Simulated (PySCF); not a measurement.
As⁺: atomic calculation

System: As⁺, configuration 1s2 2s2 2p6 3s2 3p6 3d10 4s1 4p3, multiplicity 3.
Method: unrestricted PW91, x2c-QZVPPall plus 1 even-tempered diffuse shell per l, spin-free X2C-1e, Gaussian nucleus (PySCF).

## Input
```python
from pyscf import gto, scf, dft, mp, cc
import basis_set_exchange as bse
mol = gto.M(atom="As 0 0 0", charge=1, spin=2, symmetry="D2h",
            basis=gto.basis.parse(bse.get_basis("x2c-QZVPPall", elements=["As"], fmt="nwchem", augment_diffuse=1)),
            nucmod="G")
mf = dft.UKS(mol, xc="PW91,PW91").sfx2c1e()
mf.irrep_nelec = {'Ag': (5, 6), 'B1g': (1, 1), 'B2g': (1, 1), 'B3g': (1, 1), 'B1u': (3, 2), 'B2u': (3, 2), 'B3u': (3, 2)}
mf.kernel()
```

The script is an equivalent of what the driver set up; the driver started from orbitals of its own, so the log can be shorter than this script's would be, and it computed the properties (radii, ⟨L²⟩, response) afterwards. It held the occupations shell by shell, which the script's counts by irreducible representation don't always enforce.

## Log (extracts)
```
damping factor = 0
level_shift factor = 0
DIIS = <class 'pyscf.scf.diis.CDIIS'>
diis_start_cycle = 1
diis_space = 10
diis_damp = 0
SCF conv_tol = 1e-09
SCF conv_tol_grad = None
number electrons alpha = 17  beta = 15
XC functionals = PW91,PW91
    J. P. Perdew. In P. Ziesche and H. Eschrig, editors, Proceedings of the 75. WE-Heraeus-Seminar and 21st Annual International Symposium on Electronic Structure of Solids, 11. Berlin, 1991. Akademie Verlag.
    J. P. Perdew, J. A. Chevary, S. H. Vosko, K. A. Jackson, M. R. Pederson, D. J. Singh, and C. Fiolhais.,  Phys. Rev. B 46, 6671 (1992)
    J. P. Perdew, J. A. Chevary, S. H. Vosko, K. A. Jackson, M. R. Pederson, D. J. Singh, and C. Fiolhais.,  Phys. Rev. B 48, 4978 (1993)
    J. P. Perdew. In P. Ziesche and H. Eschrig, editors, Proceedings of the 75. WE-Heraeus-Seminar and 21st Annual International Symposium on Electronic Structure of Solids, 11. Berlin, 1991. Akademie Verlag.
    J. P. Perdew, J. A. Chevary, S. H. Vosko, K. A. Jackson, M. R. Pederson, D. J. Singh, and C. Fiolhais.,  Phys. Rev. B 46, 6671 (1992)
    J. P. Perdew, J. A. Chevary, S. H. Vosko, K. A. Jackson, M. R. Pederson, D. J. Singh, and C. Fiolhais.,  Phys. Rev. B 48, 4978 (1993)
cycle= 1 E= -2260.23778521361  delta_E= -0.0294  |g|= 0.108  |ddm|= 0.204
cycle= 2 E= -2260.23723047972  delta_E= 0.000555  |g|= 0.148  |ddm|= 0.0523
cycle= 3 E= -2260.23887400576  delta_E= -0.00164  |g|= 0.00419  |ddm|= 0.0223
cycle= 4 E= -2260.23887618554  delta_E= -2.18e-06  |g|= 0.00102  |ddm|= 0.00352
cycle= 5 E= -2260.23887634414  delta_E= -1.59e-07  |g|= 0.000106  |ddm|= 0.000643
cycle= 6 E= -2260.23887634674  delta_E= -2.6e-09  |g|= 3.12e-06  |ddm|= 8.74e-05
cycle= 7 E= -2260.23887634675  delta_E= -3.18e-12  |g|= 9.12e-08  |ddm|= 5.45e-06
converged SCF energy = -2260.23887634675  <S^2> = 3.000148  2S+1 = 3.6056334
```

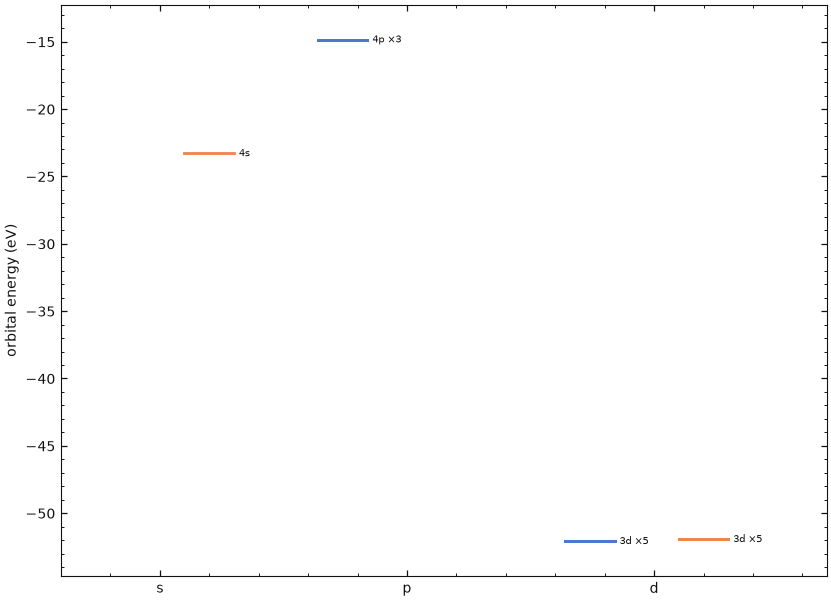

**Figure 1.** Orbital energies of the mean field, from the top down to −52.1 eV, by angular momentum, α spin at the left of each column and β at the right; ×n counts the orbitals under one label. Empty levels that the record names by l alone aren't drawn. The highest filled orbital is 4p α at −14.9 eV, the lowest empty one s α at −25.0 eV.

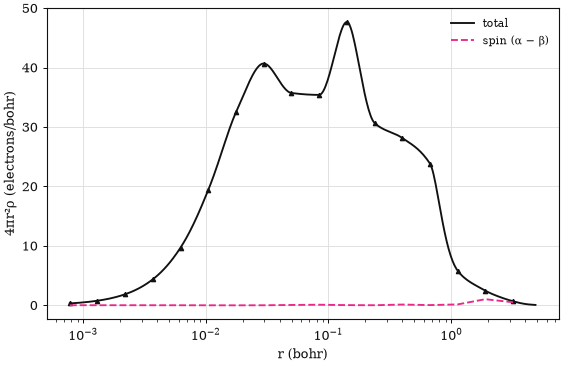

**Figure 2.** Spherically averaged radial density 4πr²ρ of the mean field and its spin part; markers are the stored points, which are sparse, and the line is a monotone interpolation between them. The largest stored value is 47.7 electrons/bohr at r = 0.14 bohr. Root-mean-square radii of the shells: 2s 0.220, 3s 0.642, 3p 0.669, 3d 0.759, 4s 1.97, 4p 2.43 bohr.

## Results in brief

| quantity | value |
| --- | --- |
| outcome | converged |
| total energy | −2260.2389 hartree |
| ⟨S²⟩ | 3.000 |
| SCF iterations | 7 |
| hardware | 1 CPU thread, shared host |
| CPU time | 2 s (integrals apart) |

## Notes

The driver held the occupations shell by shell, and empty s levels lie below the filled 4p. This is not the ground configuration of the species. ⟨S²⟩ is 3.00 where a pure state of this multiplicity has 2.00, so the determinant is spin-contaminated.
